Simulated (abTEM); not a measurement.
# Monolayer TiSeS in a transmission electron microscope

Monolayer TiSeS (TiS₂ with one face made of Se), with a = 3.470 Å in the plane. Simulated picture (abTEM, multislice) for a parallel beam of 60 keV electrons through the single layer, with a spherical aberration of −15 µm and a 35 mrad aperture. Underfocus counts as positive. On the right, the intensity at the marked columns in five pictures at separate settings of the focus.

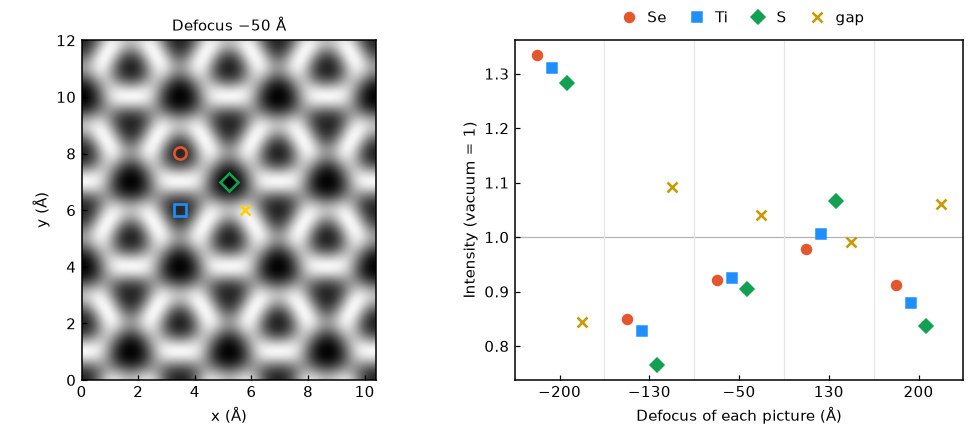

The S column is dark at a defocus of −130 Å (0.77 of the vacuum level) and bright at −200 Å (1.28). Whether atoms look dark or bright is a matter of focus, which is why such pictures are read beside a simulation. In the picture shown, the darkest of these places is the S column (0.90) and the brightest the gap (1.04).

The run (abTEM, HRTEM image, TiSeS) took 9 s on 1 thread of Arm Neoverse N1, shared host.
